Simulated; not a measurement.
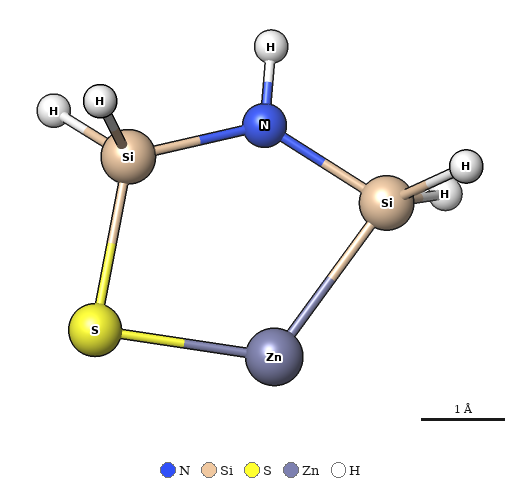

*The structure as given in the input (ball-and-stick view, seen at a tilt). Sticks mark near contacts.*

Bond lengths as drawn: H–N 1.01 Å, H–Si 1.49 Å, N–Si 1.74 to 1.75 Å, Si–Zn 2.34 Å, S–Si 2.14 Å and S–Zn 2.20 Å.

Run report: ZnSi2NH5S, single-point calculation

ZnSi2NH5S, SMILES N1[SiH2][S][Zn][SiH2]1, set up with RKS B97M-V/6-31G*.

The geometry comes from this level: PBE0-D4/def2-TZVP.

Input:
```yaml
crystal:
  periodic: [false, false, false]
  atoms:
    - {symbol: N, position_ang: [-0.313692, 0.154166, 0.618453]}
    - {symbol: Si, position_ang: [0.278490, -1.447981, 0.245552]}
    - {symbol: S, position_ang: [0.791767, -1.747399, -1.809776]}
    - {symbol: Zn, position_ang: [0.474025, 0.410936, -2.084743]}
    - {symbol: Si, position_ang: [-0.247304, 1.664825, -0.250645]}
    - {symbol: H, position_ang: [-0.779345, 0.178473, 1.518690]}
    - {symbol: H, position_ang: [1.480889, -1.757310, 1.066026]}
    - {symbol: H, position_ang: [-0.784872, -2.416078, 0.625998]}
    - {symbol: H, position_ang: [-1.589641, 2.308743, -0.288335]}
    - {symbol: H, position_ang: [0.689694, 2.651635, 0.358780]}
basis:
  gaussian: {orbitals: "6-31G*"}
hamiltonian: {xc: {name: B97M-V}}
multiplicity: 3
```

Launched with:
```bash
dft run in.yaml --threads 4 --pin off --events-out ev --progress --plain --max-ram 10444MiB
```

Output:
```
Error: YAML parse error: error: line 17 column 1: unknown field `multiplicity`, expected one of crystal, accuracy, basis, kpoints, hamiltonian, magnetization, projection, total_charge, correlation, batch, efield, external_charges, scf, relax, neb, saddle, md, ramp, phonons, dielectric, real_time, elastic, magnetic_configurations, gw, evaluate, workflow, output, checkpoint, execution
  --> <input>:17:1
   |
15 |   gaussian: {orbitals: "6-31G*"}
16 | hamiltonian: {xc: {name: B97M-V}}
17 | multiplicity: 3
   | ^ unknown field `multiplicity`, expected one of crystal, accuracy, basis, kpoints, hamiltonian, magnetization, projection, total_charge, correlation, batch, efield, external_charges, scf, relax, neb, saddle, md, ramp, phonons, dielectric, real_time, elastic, magnetic_configurations, gw, evaluate, workflow, output, checkpoint, execution
```

What the run reported:

- outcome: refused by the program
- hardware: 4 threads of Intel Xeon, 15 GiB of memory available, shared host

A setting was made wrong on purpose: key. The program refused the input: “YAML parse error: error: line 17 column 1: unknown field `multiplicity`, expected one of crystal, accuracy, basis, kpoints, hamiltonian, magnetization, projection, total_charge, correlation, batch, efield, external_charges, scf, relax, neb, saddle, md, ramp, phonons, dielectric, real_time, elastic, …”

Time and hardware: the run behind this (10 atoms in its input) lasted 0.05 s of wall time on 4 threads of Intel Xeon 6975P-C. The machine was shared, and the program was a development build.
